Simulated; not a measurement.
# SiF₅ (charge −1): geometry relaxation

SiF₅, charge −1, computed with wB97X-V/def2-SVP, RKS.

The geometry comes from this level: PBE0-D4/def2-TZVPD. Figures and captions count atoms from 1; the log counts them from 0 in places.

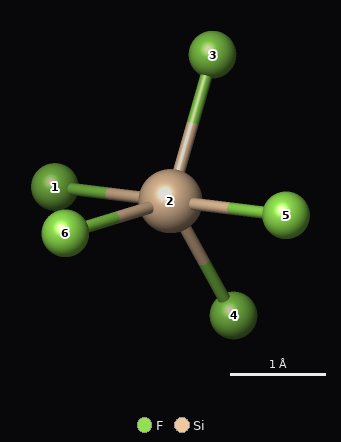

Figure 1. The input geometry (ball-and-stick view, seen at a tilt; atoms are numbered from 1 in the order of the input). Bond lengths as drawn: F–Si 1.63 to 1.67 Å.

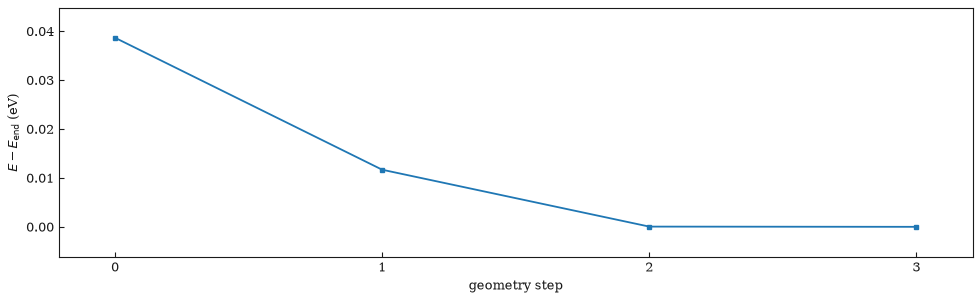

Figure 2. Progress of the relaxation, step by step (the first geometry is step 0 here and step 1 in the log).

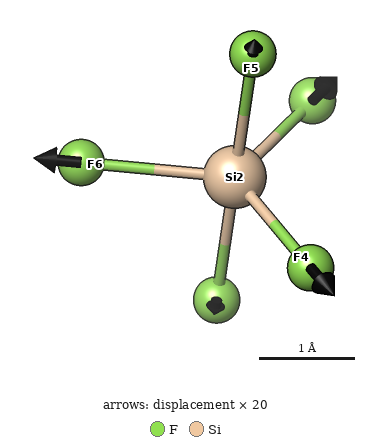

Figure 3. The starting structure with the displacements as black arrows, magnified 20 times (ball-and-stick view, seen at an oblique angle). The two geometries are laid on each other by the best rigid fit. The energy falls by 0.039 eV in 3 geometry steps. The largest force component goes from 0.8 to 0.0095 eV/Å. The largest moves after the best rigid fit, 0.026 Å, are those of F3, F4 and F6. Si stays in place. Among the contacts that change: Si2–F3 1.628 → 1.653 Å, F1–Si2 1.669 → 1.679 Å. (Atoms are counted from 1 in the order of the input.)

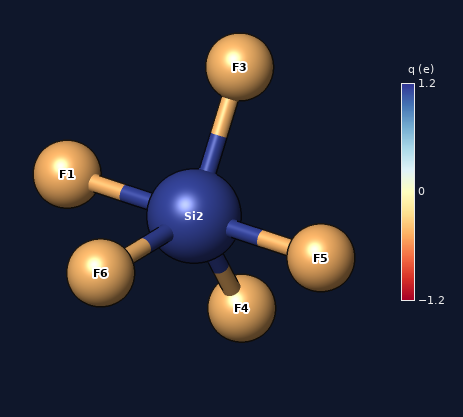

Figure 4. Mulliken charges, as the colour of each atom (ball-and-stick view, seen at a tilt; atoms are numbered from 1 in the order of the input). By element: F −0.44 to −0.42 and Si +1.13 e.

The input and output of the run follow.

**Input file**
```yaml
crystal:
  periodic: [false, false, false]
  atoms:
    - {symbol: F, position_ang: [-0.716900, -1.106000, 1.023500]}
    - {symbol: Si, position_ang: [-0.000000, -0.000000, -0.000000]}
    - {symbol: F, position_ang: [-1.466700, 0.583500, -0.396400]}
    - {symbol: F, position_ang: [0.651500, -1.218400, -0.860200]}
    - {symbol: F, position_ang: [0.716500, 1.105800, -1.024000]}
    - {symbol: F, position_ang: [0.815500, 0.635100, 1.257000]}
basis:
  gaussian:
    orbitals: def2-SVP
total_charge: -1
hamiltonian:
  xc: {name: wB97X-V}
relax: {}
```

Launch command:
```bash
dft run input.yaml --threads 1 --pin off --max-ram 3480MiB --events-out events.jsonl --progress --plain --runs-dir runs
```

**Log**
```
The last accepted step is kept in runs//last_step.txt (removed where the run ends without a failure and the disk answers)
Functional definition: wB97X-V
  name "wB97X-V"
  parameter omega = 0.3/bohr
  parameter cx = 0.167
  parameter cx1 = 0.603
  parameter cx2 = 1.194
  parameter css0 = 0.556
  parameter css1 = -0.257
  parameter cos0 = 1.219
  parameter cos1 = -1.850
  parameter b = 6.0
  parameter c = 0.01
  exchange = spin_sum(e_x_unif_sr(omega)*poly(b97_u_x, 1 - cx, cx1, cx2)) + cx*exact_x_sr(omega) + exact_x_lr(omega)
  correlation = spin_sum(e_c_pw_same_spin*poly(b97_u_same, css0, css1))
      + integral(e_c_pw_opposite_spin*poly(b97_u_opposite, cos0, cos1)) + vv10(b, c)
852 factors; integrals over basis functions are off by at most 3.0e-4 eV
237 factors; integrals over basis functions are off by at most 4.0e-7 eV
mean field evaluation 1: about -21450.1675 eV, gradient 3.5e1 eV
mean field evaluation 2: about -21451.1305 eV, gradient 3.0e1 eV
mean field evaluation 4: about -21452.3891 eV, gradient 4.5e-1 eV
mean field evaluation 8: about -21452.3956 eV, gradient 5.5e-3 eV
mean field -21452.39556016 eV, -788.3609958799 hartree, gradient 4.1e-5 eV, S^2 0.000000; 0 other end points of the search recorded, 0 dependent functions left out
the calculation of the forces begins
reference -21452.39555904 eV, -788.3609958386 hartree; 30, 30 occupied and 58, 58 virtual orbitals, 852 factors
relax step   1: F+E_penalty+E_count = -21452.39556016 eV  Δ(F+E_penalty+E_count) = +0.000e0 eV  max|allowed force component| = 8.027e-1 eV/Å  Δτ_max = 0.0000 Å  (23 SCF iters, accepted)
these checks for a lower state are left out or cut short: starts, cluster_reference, orbital_swaps, neighbouring_geometries, increment
852 factors; integrals over basis functions are off by at most 3.0e-4 eV
237 factors; integrals over basis functions are off by at most 4.0e-7 eV
mean field evaluation 16: about -21452.4225 eV, gradient 7.0e-2 eV
mean field -21452.42255092 eV, -788.3619877721 hartree, gradient 5.6e-6 eV, S^2 0.000000; 0 other end points of the search recorded, 0 dependent functions left out
the calculation of the forces begins
reference -21452.42254980 eV, -788.3619877310 hartree; 30, 30 occupied and 58, 58 virtual orbitals, 852 factors
relax step   2: F+E_penalty+E_count = -21452.42255092 eV  Δ(F+E_penalty+E_count) = -2.699e-2 eV  max|allowed force component| = 4.419e-1 eV/Å  Δτ_max = 0.0108 Å  (29 SCF iters, accepted)
these checks for a lower state are left out or cut short: starts, cluster_reference, orbital_swaps, neighbouring_geometries, increment
852 factors; integrals over basis functions are off by at most 3.0e-4 eV
237 factors; integrals over basis functions are off by at most 4.0e-7 eV
mean field -21452.43418944 eV, -788.3624154797 hartree, gradient 5.7e-6 eV, S^2 0.000000; 0 other end points of the search recorded, 0 dependent functions left out
the calculation of the forces begins
reference -21452.43418832 eV, -788.3624154388 hartree; 30, 30 occupied and 58, 58 virtual orbitals, 852 factors
relax step   3: F+E_penalty+E_count = -21452.43418944 eV  Δ(F+E_penalty+E_count) = -1.164e-2 eV  max|allowed force component| = 2.467e-2 eV/Å  Δτ_max = 0.0137 Å  (29 SCF iters, accepted)
these checks for a lower state are left out or cut short: starts, cluster_reference, orbital_swaps, neighbouring_geometries, increment
852 factors; integrals over basis functions are off by at most 3.0e-4 eV
237 factors; integrals over basis functions are off by at most 4.0e-7 eV
mean field evaluation 32: about -21452.4342 eV, gradient 5.7e-6 eV
mean field -21452.43423465 eV, -788.3624171414 hartree, gradient 5.6e-6 eV, S^2 0.000000; 0 other end points of the search recorded, 0 dependent functions left out
the calculation of the forces begins
reference -21452.43423354 eV, -788.3624171004 hartree; 30, 30 occupied and 58, 58 virtual orbitals, 852 factors
relax step   4: F+E_penalty+E_count = -21452.43423465 eV  Δ(F+E_penalty+E_count) = -4.522e-5 eV  max|allowed force component| = 9.532e-3 eV/Å  Δτ_max = 0.0014 Å  (23 SCF iters, accepted)
852 factors; integrals over basis functions are off by at most 3.0e-4 eV
237 factors; integrals over basis functions are off by at most 4.0e-7 eV
mean field -21452.43423465 eV, -788.3624171414 hartree, gradient 5.6e-6 eV, S^2 0.000000; 1 other end points of the search recorded, 0 dependent functions left out
the calculation of the forces begins
reference -21452.43423354 eV, -788.3624171004 hartree; 30, 30 occupied and 58, 58 virtual orbitals, 852 factors
Total energy: -21452.43423354 eV, -788.3624171004 hartree
Atom 0 at    -0.721163    -1.112780     1.029936 Å, force    -0.006030    -0.009438     0.008873 eV/Å
Atom 1 at    -0.000030    -0.000007    -0.000034 Å, force     0.000079     0.000040     0.000107 eV/Å
Atom 2 at    -1.489873     0.592589    -0.402847 Å, force     0.002057    -0.000968     0.000373 eV/Å
Atom 3 at     0.661555    -1.237644    -0.873880 Å, force    -0.001154     0.001721     0.001091 eV/Å
Atom 4 at     0.721027     1.112682    -1.030146 Å, force     0.006229     0.009532    -0.008652 eV/Å
Atom 5 at     0.828383     0.645161     1.276872 Å, force    -0.001182    -0.000887    -0.001793 eV/Å
Dipole moment:    -0.000024    -0.000013    -0.000031 e Å
```

**Trajectory as extended XYZ (Å, eV, eV/Å), 4 frames, from step=1 to step=4**
```
6
Properties=species:S:1:pos:R:3:forces:R:3 step=1 energy=-21452.39556
F    -0.7169   -1.1060    1.0235   -0.2109  -0.3270   0.3031
Si    0.0000    0.0000    0.0000   -0.0017  -0.0018  -0.0034
F    -1.4667    0.5835   -0.3964   -0.8027   0.3194  -0.2174
F     0.6515   -1.2184   -0.8602    0.3556  -0.6661  -0.4698
F     0.7165    1.1058   -1.0240    0.2124   0.3273  -0.3018
F     0.8155    0.6351    1.2570    0.4473   0.3483   0.6892
6
Properties=species:S:1:pos:R:3:forces:R:3 step=2 energy=-21452.42255
F    -0.7196   -1.1103    1.0275   -0.0971  -0.1507   0.1399
Si    0.0000    0.0000    0.0000   -0.0011  -0.0011  -0.0021
F    -1.4765    0.5874   -0.3991   -0.4419   0.1757  -0.1198
F     0.6558   -1.2265   -0.8659    0.1956  -0.3667  -0.2588
F     0.7193    1.1101   -1.0279    0.0980   0.1509  -0.1390
F     0.8209    0.6393    1.2653    0.2464   0.1919   0.3797
6
Properties=species:S:1:pos:R:3:forces:R:3 step=3 energy=-21452.43419
F    -0.7218   -1.1137    1.0307    0.0065   0.0099  -0.0088
Si    0.0000    0.0000    0.0000    0.0000  -0.0001  -0.0001
F    -1.4888    0.5923   -0.4025   -0.0247   0.0095  -0.0069
F     0.6612   -1.2368   -0.8732    0.0106  -0.0204  -0.0147
F     0.7216    1.1136   -1.0311   -0.0062  -0.0097   0.0093
F     0.8278    0.6447    1.2759    0.0138   0.0108   0.0214
6
Properties=species:S:1:pos:R:3:forces:R:3 step=4 energy=-21452.43424
F    -0.7212   -1.1128    1.0299   -0.0060  -0.0094   0.0089
Si    0.0000    0.0000    0.0000    0.0001   0.0000   0.0001
F    -1.4899    0.5926   -0.4028    0.0021  -0.0010   0.0004
F     0.6616   -1.2376   -0.8739   -0.0012   0.0017   0.0011
F     0.7210    1.1127   -1.0301    0.0062   0.0095  -0.0087
F     0.8284    0.6452    1.2769   -0.0012  -0.0009  -0.0018
```

**Summary**

| quantity | value |
| --- | --- |
| outcome | converged |
| total energy | −788.362417 hartree |
| basis functions | 88 |
| largest force | 0.014 eV/Å |
| SCF solution under orbital rotations | stable |
| hardware | 1 thread of Arm Neoverse V2, 24 GiB of memory available, shared host |
| wall time | 46 s |
| peak memory | 0.25 GiB |
